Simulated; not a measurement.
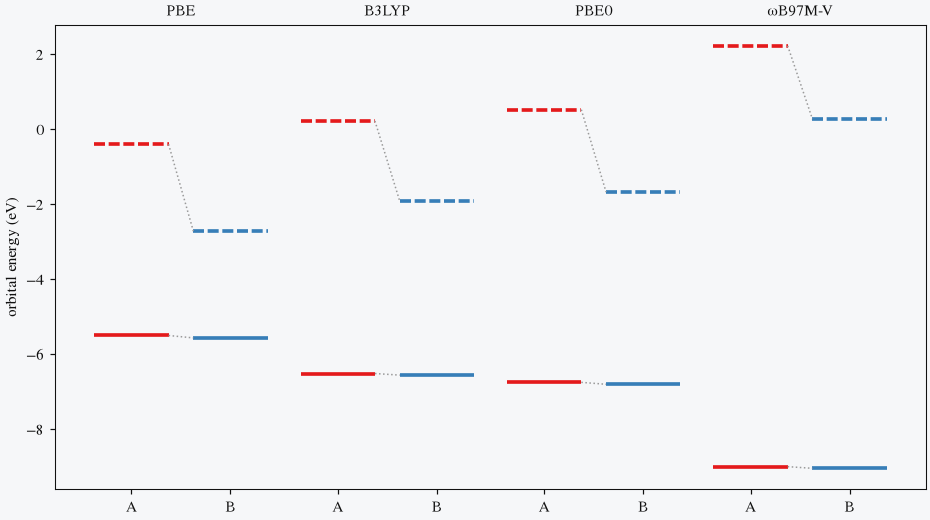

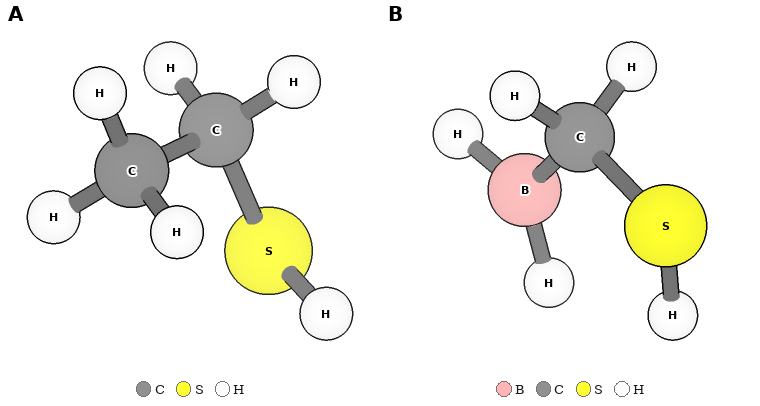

One change: A, C₂H₆S (SMILES CCS), becomes B, CH₅BS (SMILES BCS). CH₃ on C is replaced by BH₂. HOMO (solid) and LUMO (dashed) computed in def2-TZVPP at PBE0-D4/def2-TZVP geometries, both minima by their frequencies, gas phase. Empty levels above zero depend strongly on the basis.

Question: What does the change do to HOMO and LUMO?

Answer: PBE: the HOMO falls by 0.06 eV, the LUMO falls by 2.32 eV, and the separation goes from 5.10 to 2.85 eV. B3LYP: the HOMO falls by 0.04 eV, the LUMO falls by 2.13 eV, and the separation goes from 6.74 to 4.64 eV. PBE0: the HOMO falls by 0.05 eV, the LUMO falls by 2.20 eV, and the separation goes from 7.27 to 5.13 eV. ωB97M-V: the HOMO falls by 0.04 eV, the LUMO falls by 1.95 eV, and the separation goes from 11.22 to 9.31 eV.

Question: Do the functionals agree on the effect?

Answer: They agree on the direction for both levels; the HOMO shift lies between −0.06 and −0.04 eV and the LUMO shift between −2.32 and −1.95 eV, while the separations themselves differ by up to 6.5 eV between functionals.
